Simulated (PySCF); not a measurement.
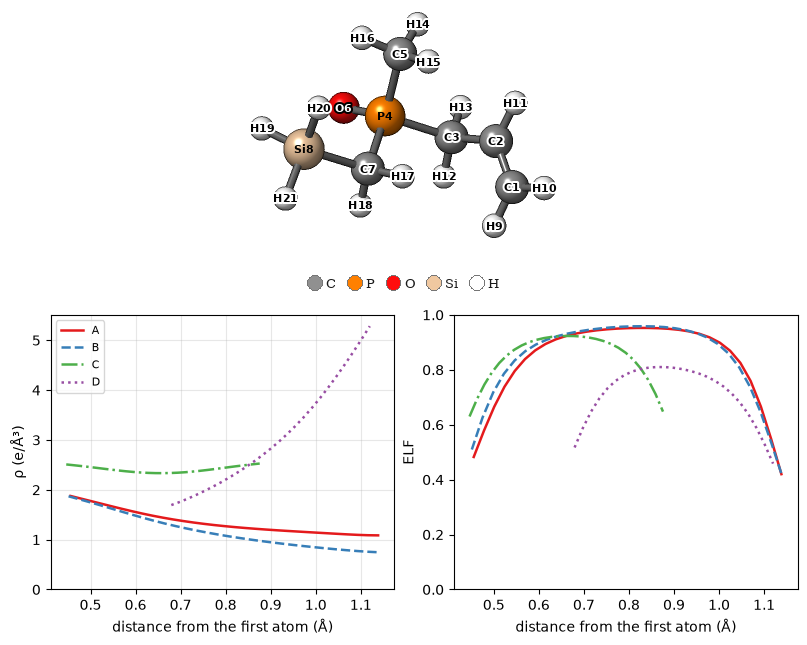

Figure. C5H13OPSi. Electron density and electron localisation function along straight lines between neighbouring atoms. The curves leave out the atomic cores. The structure is drawn too.

Geometry: GFN2-xTB.

The calculation used PySCF 2.14.0, PBE0/pcSseg-1, SCF density, gas phase, non-relativistic.

```xyz
21

C    -2.6189    1.1393   -0.3782
C    -2.2455   -0.0413    0.0836
C    -1.3996   -1.0037   -0.6668
P     0.3931   -0.9518   -0.1958
C     0.4038   -1.1082    1.6302
O     1.1650   -2.0026   -0.8719
C     0.9407    0.7404   -0.5887
Si    2.7229    1.0157    0.0087
H    -2.3452    1.4747   -1.3658
H    -3.2158    1.8181    0.2071
H    -2.5416   -0.3511    1.0775
H    -1.4226   -0.8110   -1.7433
H    -1.7113   -2.0384   -0.4980
H    -0.0873   -2.0461    1.8870
H    -0.1019   -0.2787    2.1149
H     1.4399   -1.1587    1.9587
H     0.2438    1.4594   -0.1632
H     0.8945    0.8151   -1.6762
H     3.5782   -0.1106   -0.3436
H     2.7048    1.2091    1.4637
H     3.1939    2.2473   -0.6310
```

### Which curve belongs to which contact (C–C, C–P, C–Si and P–O)? The first atom named is at distance zero.

Curve A: C–P (1.82 Å): the density is about 1.2 e/Å³ at the midpoint; the ELF peaks at about 0.95 between the atoms; a covalent bond. Curve B: C–Si (1.90 Å): the density is about 0.89 e/Å³ at the midpoint; the ELF peaks at about 0.95 between the atoms: localised, covalent bonding. Curve C: C–C (1.32 Å): the density is about 2.3 e/Å³ at the midpoint; the ELF peaks at about 0.90 between the atoms; a multiple bond. Curve D: P–O (1.47 Å): ρ is about 1.9 e/Å³ halfway; the ELF peaks at about 0.80 between the atoms, as expected for a polar covalent bond.

Timing: the PBE0/pcSseg-1 NMR shielding run behind this (21 atoms in its input) took 50 s of wall time on one thread of Arm Neoverse V1, with a peak memory of 0.97 GiB. The host was shared with other jobs.
